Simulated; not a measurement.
# Simulated scanning tunnelling microscopy of Ta(210)

Constant-current images of Ta(210), simulated with PBE-D3(BJ), 18 × 8 k-points in the plane, at a sample bias of −1.5 V and +1.5 V. Heights count from the topmost atom.

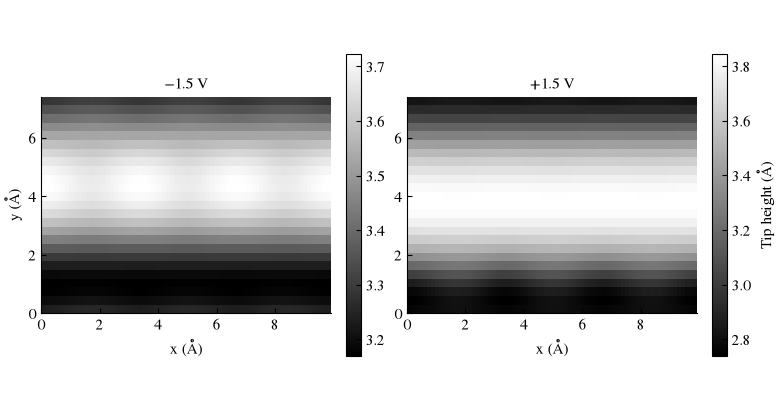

At −1.5 V, where electrons tunnel out of filled states of the sample, the tip stands highest along rows of Ta atoms, the edges of this face's steps, and its height varies by 0.55 Å. At +1.5 V, where electrons tunnel into empty states of the sample, the tip stands highest along rows of Ta atoms, the edges of this face's steps, and its height varies by 1.10 Å. Both polarities show the maximum at the same kind of site. The images rest on the density of states at the tip's centre (Tersoff–Hamann), without a real tip's shape or forces.

Measured cost: 88 s on 4 threads of Intel Xeon 6975P-C (Granite Rapids), shared host (SCF and DOS, PBE-D3(BJ), Ta, 13 atoms, k-mesh 18×8×1, cutoff 420 eV).
